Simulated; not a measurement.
# Al(100) / 4 layers LiH / Al(100) under bias, part 2 of 2

How does Al(100) / 4 layers LiH / Al(100) conduct as the bias rises, and where does the voltage fall?

unnamed code; plane-wave DFT, PBE+D3(BJ), PAW files; relaxation of a short slab with its lowest layers held (the session's first sound run).

So far. Step 2 (Relaxation of a short slab): The largest force component on a free atom ends at 0.0087 eV/Å, under the tolerance of 0.03, after 9 steps.

### Step 3. Current against voltage

This step: plane-wave DFT, PBE, PAW files; density and current solved under bias between two reservoirs (Landauer), middle relaxed in a short slab, bulk layers laid on.

System of this step: Al(100) / 4 layers LiH / Al(100). The cell holds 33 atoms: 25 Al, 4 H and 4 Li. Its edges and angles: a = 2.862 Å, b = 2.862 Å, c = 71.078 Å, α = 90.0°, β = 90.0°, γ = 90.0°. It derives from LiH and Al. Regions: left lead, 13 atoms (13 Al); barrier, 8 atoms (4 H and 4 Li); right lead, 12 atoms (12 Al). Vacuum lies along c.

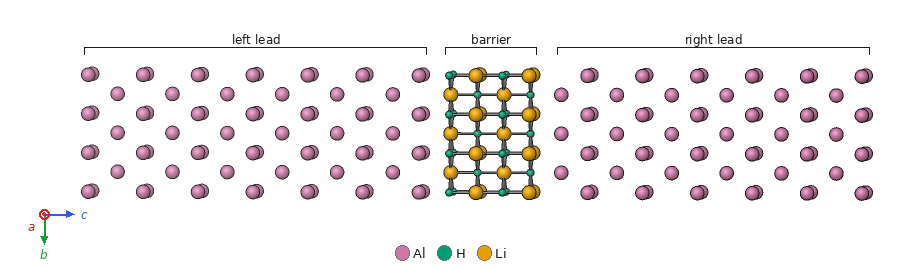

The cell of this step (aluminium pink, hydrogen teal, lithium orange). 1×3×1 cells are drawn. Some periodic images of atoms are drawn too.

Input file input.yaml:

```yaml
crystal:
  lattice:
    - [2.862347037, 0.0, 0.0]
    - [0.0, 2.862347037, 0.0]
    - [0.0, 0.0, 71.077836703]
  atoms:
    - { symbol: Al, position: [0.0, 0.0, 0.0984835826] }
    - { symbol: Al, position: [0.5, 0.5, 0.126959196] }
    - { symbol: Al, position: [0.0, 0.0, 0.1554348094] }
    - { symbol: Al, position: [0.5, 0.5, 0.1839104228] }
    - { symbol: Al, position: [0.0, 0.0, 0.2123860362] }
    - { symbol: Al, position: [0.5, 0.5, 0.2408616496] }
    - { symbol: Al, position: [0.0, 0.0, 0.269337263] }
    - { symbol: Al, position: [0.5, 0.5, 0.2978128764] }
    - { symbol: Al, position: [0.0, 0.0, 0.3262884899] }
    - { symbol: Al, position: [0.5, 0.5, 0.3547641033] }
    - { symbol: Al, position: [0.0, 0.0, 0.3832397167] }
    - { symbol: Al, position: [0.5, 0.5, 0.412673815] }
    - { symbol: Al, position: [0.0, 0.0, 0.4417462203] }
    - { symbol: H, position: [0.0, 0.0, 0.4731632498] }
    - { symbol: Li, position: [0.5, 0.5, 0.4728923864] }
    - { symbol: H, position: [0.5, 0.5, 0.5005909872] }
    - { symbol: Li, position: [0.0, 0.0, 0.5009041691] }
    - { symbol: H, position: [0.0, 0.0, 0.5281509792] }
    - { symbol: Li, position: [0.5, 0.5, 0.528042764] }
    - { symbol: H, position: [0.5, 0.5, 0.5555419123] }
    - { symbol: Li, position: [0.0, 0.0, 0.5560682408] }
    - { symbol: Al, position: [0.5, 0.5, 0.5875091694] }
    - { symbol: Al, position: [0.0, 0.0, 0.6167602833] }
    - { symbol: Al, position: [0.5, 0.5, 0.6452358967] }
    - { symbol: Al, position: [0.0, 0.0, 0.6737115101] }
    - { symbol: Al, position: [0.5, 0.5, 0.7021871236] }
    - { symbol: Al, position: [0.0, 0.0, 0.730662737] }
    - { symbol: Al, position: [0.5, 0.5, 0.7591383504] }
    - { symbol: Al, position: [0.0, 0.0, 0.7876139638] }
    - { symbol: Al, position: [0.5, 0.5, 0.8160895772] }
    - { symbol: Al, position: [0.0, 0.0, 0.8445651906] }
    - { symbol: Al, position: [0.5, 0.5, 0.873040804] }
    - { symbol: Al, position: [0.0, 0.0, 0.9015164174] }
kpoints:
  mp_grid: { grid: [7, 7, 1] }
hamiltonian:
  xc: pbe
scf:
  occupations: { method: fermi_dirac, width: 0.1 }
  max_iter: 80
output:
  current_voltage:
    leads: [[4, 6], [27, 29]]
    bias: [0.25, 0.5, 1.0]
    kmesh: [18, 18]
    de: 0.036
    electrode_ends: [12, 21]
  write_potential: true
  write_density: true
  volumetric_format: npy
  elf: true
```

Run with:

```
$ dft run input.yaml --threads 8 --pin off --max-ram 14336MiB --backend cpu --events-out ev --progress --plain --runs-dir out
```

Numbers of over 12 decimals in the logs are rounded to 6 here.

The program printed:

```text
[...]
Crystal: 33 atoms, lattice volume = 582.343 Å³
Basis set: ecut = 420 eV, 11409 PW (Γ)
Bands: 79, of which v1, the nominal top of the filled ones, is band 46 counted from 1 (45 counted from 0)
Symmetry: 8 space group operations
[...]
k-points: 10 of 49
[...]
SCF iter   1: F=—  HF=-14321.651234 eV  |F-HF|=—  |Δ(HF+E_count)|=         —  Δρ=2.60e-3  dr2=3.37e0  ethr=1.77e-3  ⟨swp⟩=12.6  Hψ=5418  notcnv=0  defer=51
[...]
SCF iter   7: F=-14321.587202 eV  HF=-14321.587202 eV  |F-HF|=1.35e-8  |Δ(HF+E_count)|=   6.76e-8  Δρ=1.17e-6  dr2=2.78e-8  ethr=1.10e-10  ⟨swp⟩=22.8  Hψ=4604  notcnv=0
SCF 1 converged in 7 iterations: F = -14321.587202 eV  dr2 = 2.78e-8
[...]
bias +0 V, iteration  1: dr2 4.05e-2 eV, mean Fermi level 5.2150 eV
bias +0 V, iteration  2: dr2 6.58e-4 eV, mean Fermi level 5.2116 eV
bias +0 V, iteration  3: dr2 7.76e-5 eV, mean Fermi level 5.2106 eV
bias +0 V, iteration  4: dr2 3.53e-6 eV, mean Fermi level 5.2106 eV
bias +0 V, iteration  5: dr2 2.18e-7 eV, mean Fermi level 5.2104 eV
bias +0 V, iteration  6: dr2 7.86e-9 eV, mean Fermi level 5.2103 eV
bias +0.25 V, iteration  1: dr2 3.00e1 eV, mean Fermi level 5.2017 eV
bias +0.25 V, iteration  2: dr2 1.64e0 eV, mean Fermi level 5.2065 eV
bias +0.25 V, iteration  3: dr2 1.40e-2 eV, mean Fermi level 5.2069 eV
bias +0.25 V, iteration  4: dr2 5.26e-5 eV, mean Fermi level 5.2066 eV
bias +0.25 V, iteration  5: dr2 4.39e-6 eV, mean Fermi level 5.2066 eV
bias +0.25 V, iteration  6: dr2 8.94e-7 eV, mean Fermi level 5.2066 eV
bias +0.25 V, iteration  7: dr2 1.15e-7 eV, mean Fermi level 5.2066 eV
bias +0.25 V, iteration  8: dr2 5.07e-9 eV, mean Fermi level 5.2066 eV
bias +0.5 V, iteration  1: dr2 2.17e-4 eV, mean Fermi level 5.2028 eV
bias +0.5 V, iteration  2: dr2 1.47e-5 eV, mean Fermi level 5.2031 eV
bias +0.5 V, iteration  3: dr2 5.74e-7 eV, mean Fermi level 5.2032 eV
bias +0.5 V, iteration  4: dr2 2.50e-8 eV, mean Fermi level 5.2033 eV
bias +1 V, iteration  1: dr2 2.21e-3 eV, mean Fermi level 5.1968 eV
bias +1 V, iteration  2: dr2 2.17e-4 eV, mean Fermi level 5.1975 eV
bias +1 V, iteration  3: dr2 6.33e-6 eV, mean Fermi level 5.1978 eV
bias +1 V, iteration  4: dr2 2.70e-7 eV, mean Fermi level 5.1978 eV
bias +1 V, iteration  5: dr2 4.63e-8 eV, mean Fermi level 5.1979 eV
transmission: 236 of 2310 steps passed
transmission: 462 of 2310 steps passed
[...]
transmission: 2310 of 2310 steps passed
[...]
SCF converged after 7 iterations
Free energy (F): -14321.587202 eV
[...]
Internal energy: -14321.284046 eV  (E = F + TS)
E sigma→0 (E₀):  -14321.435624 eV
Entropy (-TS):   -0.303156 eV (-9.187 meV/atom)
Fermi energy:    5.220228 eV
[...]
--- Band table (eV; the first three rows and the last of 10) ---
  k-point 0: bands = [... 42 lower, 8.4800, 9.0438, 9.2309, 9.8952, 10.0306, 10.4726, 10.4812, 10.6497, ... 29 higher]
  k-point 1: bands = [... 42 lower, 7.0266, 7.1133, 7.2008, 7.4501, 7.5367, 7.6287, 7.7287, 7.9437, ... 29 higher]
  k-point 2: bands = [... 42 lower, 4.2611, 4.3527, 4.4672, 4.7553, 5.0153, 5.3382, 5.6932, 5.9454, ... 29 higher]
  k-point 9: bands = [... 42 lower, 4.4007, 4.5937, 4.6294, 4.6698, 5.0067, 5.0809, 5.1173, 5.2877, ... 29 higher]
--- Current–voltage curve ---
  leads      : [4, 6] from 7.00 to 27.24 and [27, 29] from 43.84 to 64.08 Å, reservoirs outside 19.88 and 51.20
  electrodes : end at 31.40 and 41.76 Å
  density    : 127 bands, filled at a thermal energy of 1.000e-1 eV; current at 300 K
  bias (V)   current (A)   every other point   every other energy   edges, levels   drop (V)   electrons moved   misfit (meV)   iterations
        +0      0.0000e0            0.0000e0             0.0000e0        0.0000e0     +0.000            0.00e0           17.2   6
     +0.25     3.3870e-7           3.2030e-7            3.3873e-7      8.0612e-12     +0.245           2.37e-3           17.2   8
      +0.5     6.8200e-7           6.9006e-7            6.8203e-7      6.6934e-10     +0.489           4.71e-3           17.6   4
        +1     1.3934e-6           1.3170e-6            1.3928e-6      6.4488e-11     +0.982           9.45e-3           19.1   5
  At 0 V the conductance is 1.3897e-6 S, 1.6962e13 S/m².
```

Elapsed: 4.2 min, on 8 threads of Arm Neoverse V1, shared host; peak memory 3.1 GiB.

Numbers from this step:

```
free energy                               : -14321.5872 eV
energy at zero smearing                   : -14321.4356 eV
Fermi energy                              : 5.220 eV
conductance at 0 V                        : 1.70e13 S/m²
conductance at 0 V per cell               : 0.01794 G₀
current at 0.25 V                         : 3.39e-7 A
voltage drop at 0.25 V                    : 0.2447 V
current at 0.5 V                          : 6.82e-7 A
voltage drop at 0.5 V                     : 0.4891 V
current at 1 V                            : 1.39e-6 A
voltage drop at 1 V                       : 0.9820 V
cell area                                 : 8.193 Å²
I/V at the lowest positive bias, per cell : 0.01749 G₀
```

Cell area 8.193 Å². The current through one cell, I by bias:

```
bias (V)  current through one cell, I (μA)
   0.000                                 0
   0.250                             0.339
   0.500                             0.682
   1.000                              1.39
```

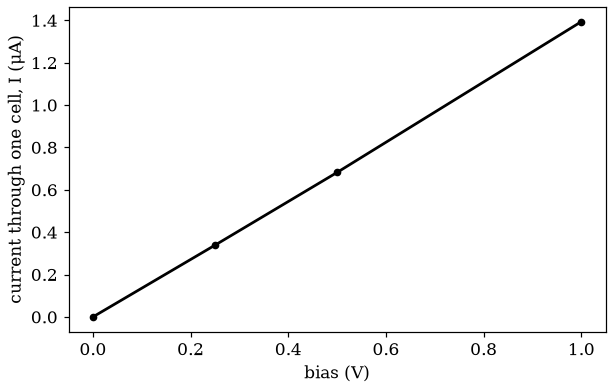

Current through one cell, I against bias.

Curves for up to five of the biases; the window between the two Fermi levels is ±V/2. Transmission per spin, zone mean against energy, zero at the mean Fermi level; read off at these points:

```
energy (eV)     0 V  0.25 V   0.5 V      1 V
      -0.70       -       -       -  0.00853
      -0.60       -       -       -   0.0145
      -0.50       -       -  0.0137   0.0118
      -0.43       -       -  0.0198   0.0183
      -0.40       -       -  0.0187   0.0147
      -0.30       -  0.0162  0.0159   0.0152
      -0.22  0.0368  0.0184  0.0174   0.0173
      -0.20  0.0360  0.0179  0.0170   0.0192
      -0.18  0.0316  0.0169  0.0163   0.0213
      -0.10  0.0176  0.0175  0.0187   0.0173
       0.00  0.0172  0.0170  0.0172   0.0182
       0.10  0.0239  0.0176  0.0175   0.0191
       0.14  0.0403  0.0188  0.0176   0.0224
       0.20  0.0216  0.0201  0.0182   0.0192
       0.25  0.0221  0.0231  0.0189   0.0199
       0.30       -  0.0208  0.0195   0.0189
       0.40       -       -  0.0216   0.0192
       0.50       -       -  0.0218   0.0205
       0.60       -       -       -   0.0231
       0.70       -       -       -   0.0235
```

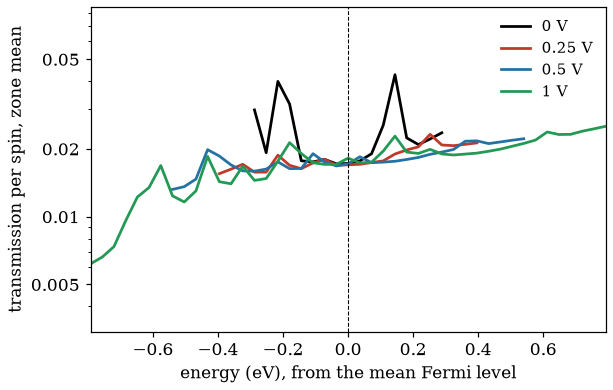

Transmission per spin, zone mean against energy.

The open channels of the leads at 0 V, zone mean by energy, zero at the Fermi level:

```
energy (eV)  channels left  channels right
     -0.288           1.53            1.53
     -0.252           1.53            1.53
     -0.216           1.56            1.56
     -0.180           1.55            1.55
     -0.144           1.58            1.58
     -0.108           1.58            1.58
     -0.072           1.56            1.56
     -0.036           1.68            1.68
      0.000           1.71            1.71
      0.036           1.73            1.73
      0.072           1.69            1.69
      0.108           1.71            1.71
      0.144           1.69            1.71
      0.180           1.68            1.68
      0.216           1.70            1.75
      0.252           1.77            1.77
      0.288           1.80            1.80
```

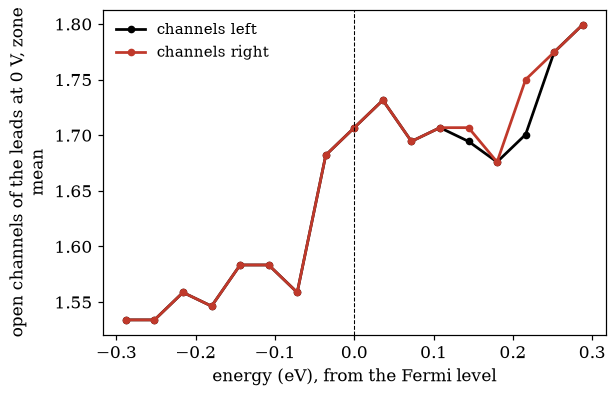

Open channels of the leads at 0 V, zone mean, plotted against energy.

Table of Hartree potential energy less that at 0 V, planar mean by z:

```
z (Å)  0.25 V (eV)  0.5 V (eV)  1 V (eV)
    0     -0.00478     -0.0127   -0.0303
   10        0.121       0.242     0.486
   20        0.120       0.240     0.482
   30        0.120       0.240     0.481
   40       -0.107      -0.213    -0.427
   50       -0.126      -0.250    -0.502
   60       -0.130      -0.258    -0.514
   70      -0.0298     -0.0637    -0.135
```

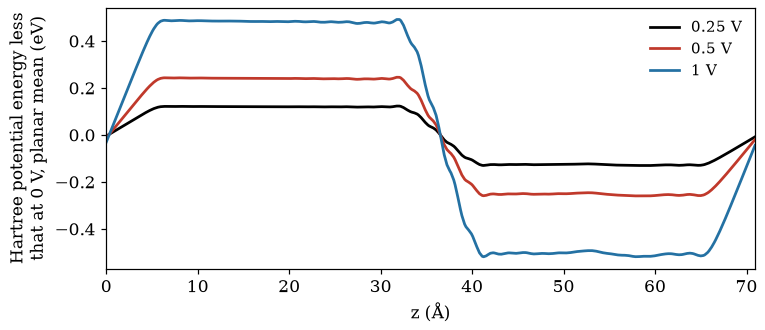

Hartree potential energy less that at 0 V, planar mean against z.

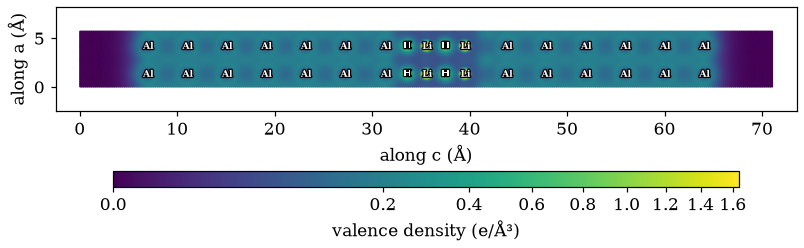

Valence density in the ca plane at fractional y = 0.000, with atoms of Al and H and Li within 0.2 Å of it. It is the smooth field of the valence electrons, not physical close to the nuclei. The map starts off the cell's origin, so that atoms lie inside it. The colour scale is stretched toward low values.

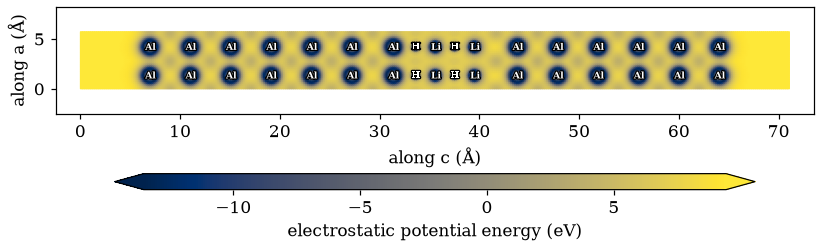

Electrostatic potential energy in the ca plane at fractional y = 0.000, with atoms of Al and H and Li within 0.2 Å of it. With pseudopotentials it is smooth inside the atoms' cores, unlike the true potential. The map starts off the cell's origin, so that atoms lie inside it.

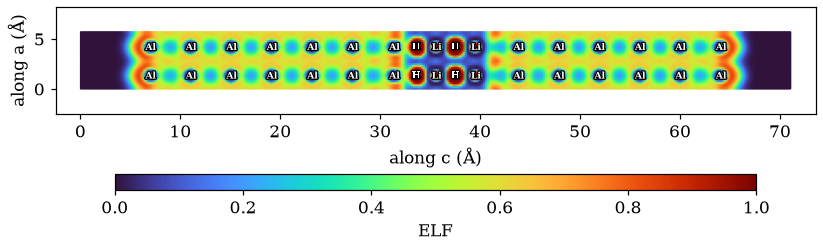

ELF in the ca plane at fractional y = 0.000, with atoms of Al and H and Li within 0.2 Å of it. It is the smooth field of the valence electrons, not physical close to the nuclei. The map starts off the cell's origin, so that atoms lie inside it.

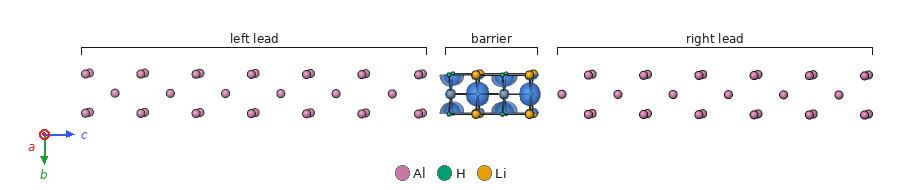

Surface of ELF = 0.85.

The biased cycles converged, and the potential of a lead differs from one period to the next by at most 19 meV, within some hundredths of an eV as wanted.

By hand: at 1 V the transmission averages 0.0179 per spin between −V/2 and V/2, so I ≈ G0 T V = 7.748×10⁻⁵ S × 0.0179 × 1 V = 1.4e-6 A, against 1.4e-6 A from the program's sum.

### Step 4. Slope of the curve

This step: plane-wave DFT, PBE, PAW files; density and current solved under bias between two reservoirs (Landauer), differences of the sweep.

dI/dV by differences against bias:

```
bias (V)  dI/dV by differences (G0 a cell)
   0.125                            0.0175
   0.375                            0.0177
   0.750                            0.0184
```

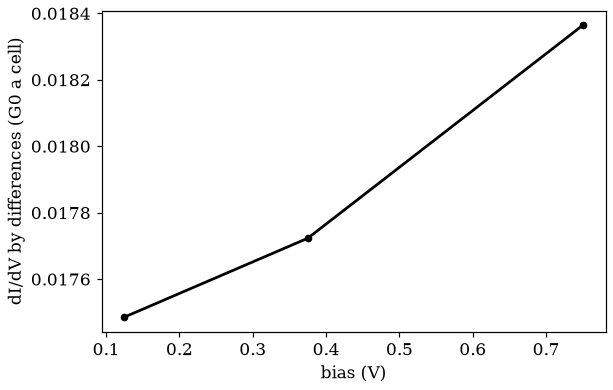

dI/dV by differences against bias.

### Step 5. Summary of results

```
conductance at 0 V        : 1.7e13 S/m²
current density at 0.25 V : 4.13e12 A/m²
current density at 0.5 V  : 8.32e12 A/m²
current density at 1 V    : 1.70e13 A/m²
voltage drop at 1 V       : 0.982 V
```

What this shows: The junction passes 1.7e13 A/m² at 1 V and has a conductance of 1.7e13 S/m² at 0 V. With 0.018 G0 per surface cell the junction is in the tunnelling regime. 98.2 % of the bias falls between the cuts in the two leads at 1 V, the rest at the reservoirs. I/V changes by a factor of 1.0 from 0.25 to 1 V: the curve is close to ohmic. On every other k-point the current differs by up to 5.5 % (at 1 V), a sign, though no proof, that the mesh serves. A semilocal functional makes the barrier's gap too small, which is expected to leave the current too high. The LiH is strained by -0.86 % in plane.

[Logs are printed without paths, hosts, clocks, repeated set-up lines and the standing remarks that a program may print on its own settings, such as how far it seeks lower states.]

[Hosts, paths, dates, database ids (printed as entryN), source tags and the programs' standing remarks are cut or masked in the printed files.]
